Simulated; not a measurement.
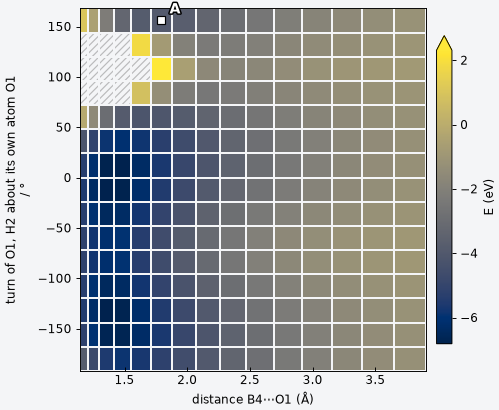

BCl3HO, charge −1. The turn is about an axis along (−0.34, −0.94, 0.02) in the frame of the relaxed pair, normal to the line between the partners. The first coordinate is: distance B4···O1; the second: turn of O1, H2 about its own atom O1. The grid has 15 × 15 points. At 13 points there is no value (left out of the scan, as a rule where atoms come close). Points are written as (first, second). Energies: eV, counted from the ion and the molecule far apart, frozen as in the relaxed pair, each in its own basis (no counterpoise correction). Energies and slopes of some neighbouring points disagree (a jump in structure or state, or too coarse a mesh). Computed with an electronic-structure code, RKS PBE0-D4/def2-SVPD.

Drawn: one coloured cell a grid point, one colour for all values above the top of the scale, hatched blanks where no value was computed, the point A.

**Which way does the force act at A, and how strong is it?**

A, at (1.793 Å, 156°), is not a stationary point. The computed force is 0.56 eV for each Å towards smaller values of distance B4···O1 and 0.08 eV for each degree towards larger values of the second coordinate.

Timing: the run behind this (6 atoms in its input) needed 50 min (wall time) on one thread of Arm Neoverse N1. The command was `dft run input.yaml --threads 1 --pin off --max-ram 2560MiB --backend cpu --events-out ev --progress --plain --runs-dir out`. The host was shared, and the program was a development build.
